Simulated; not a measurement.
# Geometry relaxation, with input and output: Cs$_{2}$SnSb$_{2}$ (part 1 of 3)

The run: geometry relaxation of Cs$_{2}$SnSb$_{2}$ (Immm, 5 atoms in the cell). Method and program: DFT, PBEsol, plane waves, PAW, no spin polarisation.

The structure was built on a prototype by a generator; it need not be a known phase.

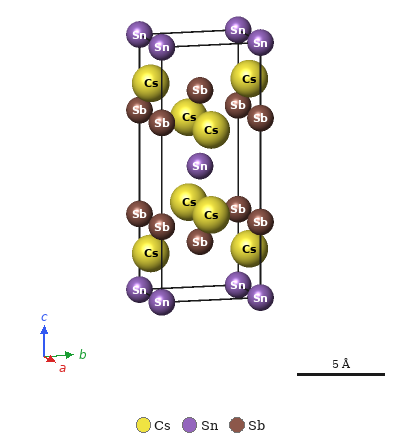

Fig. 1: The starting structure (spheres-only view of the cell 2 times as large as that of the calculation, set on its symmetry axes, seen slightly off an axis). An atom can appear more than once, as a periodic image.

The input
```yaml
crystal:
  lattice:
    - [-2.31477931, 2.95356027, 7.43946702]
    - [2.31477931, -2.95356027, 7.43946702]
    - [2.31477931, 2.95356027, -7.43946702]
  atoms:
    - { symbol: Cs, position: [0.83347957, 0.33347957, 0.5] }
    - { symbol: Cs, position: [0.16652043, 0.66652043, 0.5] }
    - { symbol: Sn, position: [0.0, 0.0, 0.0] }
    - { symbol: Sb, position: [0.70348905, 0.70348905, 0.0] }
    - { symbol: Sb, position: [0.29651095, 0.29651095, 0.0] }
kpoints:
  mp_grid: { grid: [6, 6, 6] }
hamiltonian:
  xc: pbesol
scf:
  occupations: { method: fermi_dirac, width: 0.03 }
relax:
  f_tol: 0.01
  cell: {}
  max_steps: 120
output:
  write_density: true
  write_potential: true
  elf: true
  volumetric_format: npy
```

Launched with:
```bash
dft run input.yaml --threads 2 --pin off --max-ram 2211MiB --backend cpu --events-out ev --progress --plain --runs-dir out
```

Output
```
Engine: dft, x86_64-unknown-linux-gnu
Pseudopotentials: kind: paw
Pseudopotential: Cs, paw, valence charge 9, recommended cutoff 420 eV (normal), Cs.paw
Pseudopotential: Sn, paw, valence charge 14, recommended cutoff 420 eV (normal), Sn.paw
Pseudopotential: Sb, paw, valence charge 15, recommended cutoff 420 eV (normal), Sb.paw
Functional definition: PBEsol
  exchange = pbesol_x
  correlation = pbesol_c
Crystal: 5 atoms, lattice volume = 203.450 Å³
Basis set: ecut = 420 eV, 3995 PW (Γ), exchange–correlation on 120×120×120 points (8 copies of the dense FFT grid, shifted against one another)
Bands: 38, of which v1, the nominal top of the filled ones, is band 31 counted from 1 (30 counted from 0)
Symmetry: 8 space group operations
Space group: Immm (ITA 71), of the structure as read, at distance tolerance 5.9e-5 Å
k-points: 46 of 216
Non-local potential: Cs, projectors of the file, l = 0: 3, l = 1: 2, l = 2: 2, l = 3: 2
Non-local potential: Sn, projectors of the file, l = 0: 2, l = 1: 2, l = 2: 2, l = 3: 2
Non-local potential: Sb, projectors of the file, l = 0: 2, l = 1: 2, l = 2: 2, l = 3: 2
PAW form: soft (Blöchl's): semilocal exchange-correlation on the pseudo side does not see the compensation charge
PAW frozen core: Cs, regenerated for the run's functional, and the local potential with it (the file was generated under x = pbe(κ = 0.804, μ = 0.2195149727645171), c = pbe(β = 0.06672455060314922))
PAW frozen core: Sn, regenerated for the run's functional, and the local potential with it (the file was generated under x = pbe(κ = 0.804, μ = 0.2195149727645171), c = pbe(β = 0.06672455060314922))
PAW frozen core: Sb, regenerated for the run's functional, and the local potential with it (the file was generated under x = pbe(κ = 0.804, μ = 0.2195149727645171), c = pbe(β = 0.06672455060314922))
PAW one-centre angular grid: Cs, 194 points (default); XC on 64 Gauss nodes
PAW one-centre angular grid: Sn, 590 points (default); XC on 64 Gauss nodes
PAW one-centre angular grid: Sb, 590 points (default); XC on 64 Gauss nodes
Initial density: superposition of atomic densities (neutral atoms: chi_scale 0, normalization atom), corrected by the library's trained network
Initial wavefunctions: pseudopotential atomic-orbital guess
Functional: x = pbesol(κ = 0.804, μ = 0.12345679012345678), c = pbesol(β = 0.046)
SCF iter   1: F=—  HF=-29930.086916 eV  |F-HF|=—  |Δ(HF+E_count)|=         —  Δρ=7.97e-3  dr2=9.30e-1  ethr=1.77e-3  ⟨swp⟩=10.5  Hψ=9061  notcnv=0  defer=2
preconditioner: auto → LDOS  [metal: Δε(μ)=0.022 eV  Ē_g=7.877 eV  σ=0.030 eV  W_gap=0.18  n_scr=34 (ndim 8)  ℏωp=13.8 eV  f_vac=0.101  D(μ)=8.91/eV (n_scr^D=70)  β→1.0]
SCF iter   2: F=—  HF=-29930.006730 eV  |F-HF|=—  |Δ(HF+E_count)|=   8.02e-2  Δρ=2.29e-3  dr2=1.19e-2  ethr=1.50e-3  ⟨swp⟩=2.1  Hψ=2369  notcnv=0  defer=26
SCF iter   3: F=—  HF=-29930.007426 eV  |F-HF|=—  |Δ(HF+E_count)|=   6.96e-4  Δρ=1.01e-3  dr2=5.67e-3  ethr=1.92e-5  ⟨swp⟩=2.0  Hψ=3348  notcnv=0  defer=28
SCF iter   4: F=—  HF=-29930.006708 eV  |F-HF|=—  |Δ(HF+E_count)|=   7.18e-4  Δρ=3.37e-4  dr2=6.36e-4  ethr=9.15e-6  ⟨swp⟩=2.7  Hψ=3204  notcnv=0  defer=28
SCF iter   5: F=—  HF=-29930.006646 eV  |F-HF|=—  |Δ(HF+E_count)|=   6.24e-5  Δρ=1.76e-4  dr2=1.32e-4  ethr=1.03e-6  ⟨swp⟩=2.2  Hψ=2963  notcnv=0  defer=28
SCF iter   6: F=—  HF=-29930.006616 eV  |F-HF|=—  |Δ(HF+E_count)|=   2.95e-5  Δρ=6.70e-5  dr2=1.95e-5  ethr=2.13e-7  ⟨swp⟩=2.0  Hψ=3080  notcnv=0  defer=28
SCF iter   7: F=—  HF=-29930.006575 eV  |F-HF|=—  |Δ(HF+E_count)|=   4.08e-5  Δρ=2.62e-5  dr2=2.97e-6  ethr=3.15e-8  ⟨swp⟩=2.0  Hψ=2702  notcnv=0  defer=28
SCF iter   8: F=—  HF=-29930.006575 eV  |F-HF|=—  |Δ(HF+E_count)|=   4.89e-7  Δρ=5.38e-6  dr2=1.36e-7  ethr=4.79e-9  ⟨swp⟩=2.1  Hψ=2647  notcnv=0  defer=28
SCF iter   9: F=-29930.006575 eV  HF=-29930.006575 eV  |F-HF|=2.62e-10  |Δ(HF+E_count)|=   1.47e-8  Δρ=1.49e-6  dr2=6.54e-9  ethr=1.61e-10  ⟨swp⟩=9.0  Hψ=11025  notcnv=0
SCF 1 converged in 9 iterations: F = -29930.006575 eV  dr2 = 6.54e-9
  greatest PAW one-centre occupation: 0.997 electrons in one spin orbital (limit 2), on the Sb atom at site 4 (counted from 0), in its partial waves of l = 2
relax step   1: F+E_penalty+E_count = -29930.00657497 eV  Δ(F+E_penalty+E_count) = +0.000e0 eV  max|allowed force component| = 2.533e0 eV/Å  Δτ_max = 0.0000 Å  P = +8.353 GPa  Ω = 203.450 Å³  (9 SCF iters, dr2 threshold 1.00e-7 eV, accepted)
Crystal: 5 atoms, lattice volume = 220.640 Å³
Basis set: ecut = 420 eV, 4277 PW (Γ), exchange–correlation on 120×120×120 points (8 copies of the dense FFT grid, shifted against one another)
Initial density: handed on by an earlier stage of this run
Initial wavefunctions: those handed on with the density
SCF iter   1: F=—  HF=-29931.919872 eV  |F-HF|=—  |Δ(HF+E_count)|=         —  Δρ=1.99e-2  dr2=7.21e0  ethr=3.10e-3  ⟨swp⟩=10.4  Hψ=8081  notcnv=0
preconditioner: auto → LDOS  [metal: Δε(μ)=0.010 eV  Ē_g=7.609 eV  σ=0.030 eV  W_gap=0.08  n_scr=34 (ndim 8)  ℏωp=13.2 eV  f_vac=0.094  D(μ)=9.52/eV (n_scr^D=82)  β→1.0]
SCF iter   2: F=—  HF=-29931.498023 eV  |F-HF|=—  |Δ(HF+E_count)|=   4.22e-1  Δρ=6.29e-3  dr2=2.46e-1  ethr=3.10e-3  ⟨swp⟩=2.9  Hψ=2466  notcnv=0  defer=17
SCF iter   3: F=—  HF=-29931.476633 eV  |F-HF|=—  |Δ(HF+E_count)|=   2.14e-2  Δρ=1.37e-3  dr2=9.17e-3  ethr=3.97e-4  ⟨swp⟩=2.3  Hψ=2438  notcnv=0  defer=17
SCF iter   4: F=—  HF=-29931.475746 eV  |F-HF|=—  |Δ(HF+E_count)|=   8.87e-4  Δρ=3.76e-4  dr2=1.04e-3  ethr=1.48e-5  ⟨swp⟩=2.2  Hψ=2429  notcnv=0  defer=17
SCF iter   5: F=—  HF=-29931.475803 eV  |F-HF|=—  |Δ(HF+E_count)|=   5.73e-5  Δρ=1.51e-4  dr2=1.41e-4  ethr=1.67e-6  ⟨swp⟩=2.3  Hψ=2417  notcnv=0  defer=17
SCF iter   6: F=—  HF=-29931.475756 eV  |F-HF|=—  |Δ(HF+E_count)|=   4.66e-5  Δρ=4.51e-5  dr2=1.65e-5  ethr=2.28e-7  ⟨swp⟩=2.0  Hψ=2589  notcnv=0  defer=17
SCF iter   7: F=—  HF=-29931.475756 eV  |F-HF|=—  |Δ(HF+E_count)|=   2.53e-7  Δρ=1.84e-5  dr2=2.52e-6  ethr=2.67e-8  ⟨swp⟩=2.2  Hψ=2611  notcnv=0  defer=17
SCF iter   8: F=-29931.475756 eV  HF=-29931.475756 eV  |F-HF|=1.07e-7  |Δ(HF+E_count)|=   2.99e-8  Δρ=6.56e-6  dr2=1.90e-7  ethr=8.06e-10  ⟨swp⟩=10.0  Hψ=12796  notcnv=0
SCF 2 converged in 8 iterations: F = -29931.475756 eV  dr2 = 1.90e-7
relax step   2: F+E_penalty+E_count = -29931.47575597 eV  Δ(F+E_penalty+E_count) = -1.469e0 eV  max|allowed force component| = 8.956e-1 eV/Å  Δτ_max = 0.1960 Å  P = +3.931 GPa  Ω = 220.640 Å³  energy of the carried Pulay correction = -1.354e-3 eV  (8 SCF iters, dr2 threshold 5.00e-7 eV, accepted)
[... from here on the SCF iterations and repeated set-up lines of each step are left out, up to the last step ...]
SCF 3 converged in 9 iterations: F = -29932.203349 eV  dr2 = 1.54e-7
relax step   3: F+E_penalty+E_count = -29932.20334912 eV  Δ(F+E_penalty+E_count) = -7.276e-1 eV  max|allowed force component| = 6.326e-1 eV/Å  Δτ_max = 0.1947 Å  P = +1.611 GPa  Ω = 242.792 Å³  energy of the carried Pulay correction = -2.947e-3 eV  (9 SCF iters, dr2 threshold 5.00e-7 eV, accepted)
SCF 4 converged in 9 iterations: F = -29932.690507 eV  dr2 = 4.08e-8
relax step   4: F+E_penalty+E_count = -29932.69050683 eV  Δ(F+E_penalty+E_count) = -4.872e-1 eV  max|allowed force component| = 6.444e-1 eV/Å  Δτ_max = 0.1971 Å  P = +0.568 GPa  Ω = 256.146 Å³  energy of the carried Pulay correction = -3.834e-3 eV  (9 SCF iters, dr2 threshold 5.00e-7 eV, accepted)
SCF 5 converged in 8 iterations: F = -29933.105758 eV  dr2 = 2.54e-7
relax step   5: F+E_penalty+E_count = -29933.10575794 eV  Δ(F+E_penalty+E_count) = -4.153e-1 eV  max|allowed force component| = 4.922e-1 eV/Å  Δτ_max = 0.1914 Å  P = -0.012 GPa  Ω = 263.871 Å³  energy of the carried Pulay correction = -4.324e-3 eV  (8 SCF iters, dr2 threshold 5.00e-7 eV, accepted)
SCF 6 converged in 8 iterations: F = -29933.642695 eV  dr2 = 2.79e-7
relax step   6: F+E_penalty+E_count = -29933.64269529 eV  Δ(F+E_penalty+E_count) = -5.369e-1 eV  max|allowed force component| = 4.702e-1 eV/Å  Δτ_max = 0.2000 Å  P = -0.705 GPa  Ω = 266.155 Å³  energy of the carried Pulay correction = -4.466e-3 eV  (8 SCF iters, dr2 threshold 5.00e-7 eV, accepted)
SCF 7 converged in 7 iterations: F = -29934.094038 eV  dr2 = 2.06e-7
relax step   7: F+E_penalty+E_count = -29934.09403806 eV  Δ(F+E_penalty+E_count) = -4.513e-1 eV  max|allowed force component| = 3.545e-1 eV/Å  Δτ_max = 0.1777 Å  P = -1.228 GPa  Ω = 262.351 Å³  energy of the carried Pulay correction = -4.229e-3 eV  (7 SCF iters, dr2 threshold 5.00e-7 eV, accepted)
SCF 8 converged in 7 iterations: F = -29934.473707 eV  dr2 = 1.52e-7
relax step   8: F+E_penalty+E_count = -29934.47370700 eV  Δ(F+E_penalty+E_count) = -3.797e-1 eV  max|allowed force component| = 2.852e-1 eV/Å  Δτ_max = 0.1421 Å  P = -1.425 GPa  Ω = 253.137 Å³  energy of the carried Pulay correction = -3.638e-3 eV  (7 SCF iters, dr2 threshold 5.00e-7 eV, accepted)
SCF 9 converged in 7 iterations: F = -29934.779522 eV  dr2 = 7.08e-8
relax step   9: F+E_penalty+E_count = -29934.77952153 eV  Δ(F+E_penalty+E_count) = -3.058e-1 eV  max|allowed force component| = 6.690e-2 eV/Å  Δτ_max = 0.0870 Å  P = -1.286 GPa  Ω = 240.185 Å³  energy of the carried Pulay correction = -2.768e-3 eV  (7 SCF iters, dr2 threshold 5.00e-7 eV, accepted)
SCF 10 converged in 7 iterations: F = -29935.026519 eV  dr2 = 1.37e-7
relax step  10: F+E_penalty+E_count = -29935.02651933 eV  Δ(F+E_penalty+E_count) = -2.470e-1 eV  max|allowed force component| = 3.112e-2 eV/Å  Δτ_max = 0.0320 Å  P = -1.002 GPa  Ω = 226.214 Å³  energy of the carried Pulay correction = -1.771e-3 eV  (7 SCF iters, dr2 threshold 5.00e-7 eV, accepted)
SCF 11 converged in 7 iterations: F = -29935.253624 eV  dr2 = 3.88e-8
relax step  11: F+E_penalty+E_count = -29935.25362368 eV  Δ(F+E_penalty+E_count) = -2.271e-1 eV  max|allowed force component| = 7.081e-2 eV/Å  Δτ_max = 0.0222 Å  P = -0.600 GPa  Ω = 213.299 Å³  energy of the carried Pulay correction = -7.897e-4 eV  (7 SCF iters, dr2 threshold 5.00e-7 eV, accepted)
SCF 12 converged in 7 iterations: F = -29935.503081 eV  dr2 = 1.13e-7
relax step  12: F+E_penalty+E_count = -29935.50308124 eV  Δ(F+E_penalty+E_count) = -2.495e-1 eV  max|allowed force component| = 8.369e-2 eV/Å  Δτ_max = 0.0252 Å  P = -0.301 GPa  Ω = 201.399 Å³  energy of the carried Pulay correction = +1.693e-4 eV  (7 SCF iters, dr2 threshold 5.00e-7 eV, accepted)
SCF 13 converged in 8 iterations: F = -29935.816919 eV  dr2 = 4.37e-7
relax step  13: F+E_penalty+E_count = -29935.81691877 eV  Δ(F+E_penalty+E_count) = -3.138e-1 eV  max|allowed force component| = 1.065e-1 eV/Å  Δτ_max = 0.0247 Å  P = -0.014 GPa  Ω = 190.224 Å³  energy of the carried Pulay correction = +1.123e-3 eV  (8 SCF iters, dr2 threshold 5.00e-7 eV, accepted)
SCF 14 converged in 8 iterations: F = -29936.116070 eV  dr2 = 2.78e-7
relax step  14: F+E_penalty+E_count = -29936.11607000 eV  Δ(F+E_penalty+E_count) = -2.992e-1 eV  max|allowed force component| = 2.344e-2 eV/Å  Δτ_max = 0.0264 Å  P = +0.431 GPa  Ω = 179.317 Å³  energy of the carried Pulay correction = +2.107e-3 eV  (8 SCF iters, dr2 threshold 5.00e-7 eV, accepted)
SCF 15 converged in 8 iterations: F = -29936.230525 eV  dr2 = 9.41e-8
relax step  15: F+E_penalty+E_count = -29936.23052507 eV  Δ(F+E_penalty+E_count) = -1.145e-1 eV  max|allowed force component| = 1.619e-1 eV/Å  Δτ_max = 0.0122 Å  P = +0.959 GPa  Ω = 171.949 Å³  energy of the carried Pulay correction = +2.804e-3 eV  (8 SCF iters, dr2 threshold 5.00e-7 eV, accepted)
SCF 16 converged in 7 iterations: F = -29936.193694 eV  dr2 = 3.04e-7
relax step  16: F+E_penalty+E_count = -29936.19369374 eV  Δ(F+E_penalty+E_count) = +3.683e-2 eV  max|allowed force component| = 7.051e-2 eV/Å  Δτ_max = 0.0219 Å  P = -1.887 GPa  Ω = 180.908 Å³  energy of the carried Pulay correction = +1.960e-3 eV  (7 SCF iters, dr2 threshold 5.00e-7 eV, rejected (line search))
SCF 17 converged in 11 iterations: F = -29936.247274 eV  dr2 = 1.09e-11
relax step  17: F+E_penalty+E_count = -29936.24727398 eV  Δ(F+E_penalty+E_count) = -1.675e-2 eV  max|allowed force component| = 2.645e-2 eV/Å  Δτ_max = 0.0248 Å  P = +0.008 GPa  Ω = 175.124 Å³  energy of the carried Pulay correction = +2.501e-3 eV  (11 SCF iters, accepted)
SCF 18 converged in 7 iterations: F = -29936.247757 eV  dr2 = 1.86e-8
relax step  18: F+E_penalty+E_count = -29936.24775698 eV  Δ(F+E_penalty+E_count) = -4.830e-4 eV  max|allowed force component| = 4.489e-3 eV/Å  Δτ_max = 0.0063 Å  P = -0.025 GPa  Ω = 175.159 Å³  energy of the carried Pulay correction = +2.497e-3 eV  (7 SCF iters, dr2 threshold 4.37e-8 eV, accepted)
SCF 19 converged in 7 iterations: F = -29936.248101 eV  dr2 = 2.17e-9
relax step  19: F+E_penalty+E_count = -29936.24810064 eV  Δ(F+E_penalty+E_count) = -3.437e-4 eV  max|allowed force component| = 5.396e-3 eV/Å  Δτ_max = 0.0050 Å  P = -0.030 GPa  Ω = 174.860 Å³  energy of the carried Pulay correction = +2.526e-3 eV  (7 SCF iters, dr2 threshold 1.07e-8 eV, accepted)
SCF 20 converged in 8 iterations: F = -29936.242838 eV  dr2 = 5.99e-9
relax step  20: F+E_penalty+E_count = -29936.24283790 eV  Δ(F+E_penalty+E_count) = +5.263e-3 eV  max|allowed force component| = 4.949e-3 eV/Å  Δτ_max = 0.0392 Å  P = -0.046 GPa  Ω = 172.630 Å³  energy of the carried Pulay correction = +2.739e-3 eV  (8 SCF iters, dr2 threshold 3.52e-8 eV, rejected (line search))
SCF 21 converged in 11 iterations: F = -29936.249272 eV  dr2 = 5.34e-12
relax step  21: F+E_penalty+E_count = -29936.24927214 eV  Δ(F+E_penalty+E_count) = -1.172e-3 eV  max|allowed force component| = 9.021e-3 eV/Å  Δτ_max = 0.0187 Å  P = -0.003 GPa  Ω = 173.842 Å³  energy of the carried Pulay correction = +2.623e-3 eV  (11 SCF iters, accepted)
SCF 22 converged in 7 iterations: F = -29936.249506 eV  dr2 = 3.81e-9
relax step  22: F+E_penalty+E_count = -29936.24950594 eV  Δ(F+E_penalty+E_count) = -2.338e-4 eV  max|allowed force component| = 3.740e-3 eV/Å  Δτ_max = 0.0082 Å  P = -0.036 GPa  Ω = 173.607 Å³  energy of the carried Pulay correction = +2.645e-3 eV  (7 SCF iters, dr2 threshold 1.14e-8 eV, accepted)
SCF 23 converged in 6 iterations: F = -29936.249491 eV  dr2 = 9.11e-9
relax step  23: F+E_penalty+E_count = -29936.24949089 eV  Δ(F+E_penalty+E_count) = +1.505e-5 eV  max|allowed force component| = 2.656e-3 eV/Å  Δτ_max = 0.0030 Å  P = +0.077 GPa  Ω = 173.147 Å³  energy of the carried Pulay correction = +2.689e-3 eV  (6 SCF iters, dr2 threshold 1.12e-8 eV, rejected (line search))
SCF 24 converged in 8 iterations: F = -29936.249550 eV  dr2 = 2.86e-11
relax step  24: F+E_penalty+E_count = -29936.24955027 eV  Δ(F+E_penalty+E_count) = -4.433e-5 eV  max|allowed force component| = 5.372e-4 eV/Å  Δτ_max = 0.0022 Å  P = +0.001 GPa  Ω = 173.418 Å³  energy of the carried Pulay correction = +2.663e-3 eV  (8 SCF iters, accepted)
SCF 25 converged in 9 iterations: F = -29936.468152 eV  dr2 = 6.15e-12
relax step  25: F+E_penalty+E_count = -29936.46815206 eV  Δ(F+E_penalty+E_count) = -2.186e-1 eV  max|allowed force component| = 2.787e-3 eV/Å  Δτ_max = 0.0000 Å  P = +1.794 GPa  Ω = 173.418 Å³  stress off target by 3.97e0 GPa  SCF on the basis re-selected at this cell (its energy is not comparable with the rows above)  (9 SCF iters)
SCF 26 converged in 6 iterations: F = -29936.526480 eV  dr2 = 4.40e-7
relax step  26: F+E_penalty+E_count = -29936.52648018 eV  Δ(F+E_penalty+E_count) = -5.833e-2 eV  max|allowed force component| = 2.681e-2 eV/Å  Δτ_max = 0.0028 Å  P = +1.322 GPa  Ω = 175.799 Å³  energy of the carried Pulay correction = -2.171e-4 eV  (6 SCF iters, dr2 threshold 5.00e-7 eV, accepted)
SCF 27 converged in 7 iterations: F = -29936.589762 eV  dr2 = 1.70e-7
relax step  27: F+E_penalty+E_count = -29936.58976242 eV  Δ(F+E_penalty+E_count) = -6.328e-2 eV  max|allowed force component| = 5.075e-2 eV/Å  Δτ_max = 0.0231 Å  P = +0.745 GPa  Ω = 178.800 Å³  energy of the carried Pulay correction = -4.875e-4 eV  (7 SCF iters, dr2 threshold 5.00e-7 eV, accepted)
SCF 28 converged in 8 iterations: F = -29936.679407 eV  dr2 = 6.87e-8
relax step  28: F+E_penalty+E_count = -29936.67940742 eV  Δ(F+E_penalty+E_count) = -8.964e-2 eV  max|allowed force component| = 1.505e-1 eV/Å  Δτ_max = 0.0719 Å  P = +0.368 GPa  Ω = 180.257 Å³  energy of the carried Pulay correction = -6.173e-4 eV  (8 SCF iters, dr2 threshold 5.00e-7 eV, accepted)
SCF 29 converged in 9 iterations: F = -29936.858459 eV  dr2 = 4.79e-7
```

Timing: the PBEsol relaxation behind this (5 atoms in its input) took 4.1 min (wall time) on 2 threads of Intel Xeon 6975P-C (Granite Rapids), with a peak memory of 0.92 GiB. The host was shared, and the program was a development build.
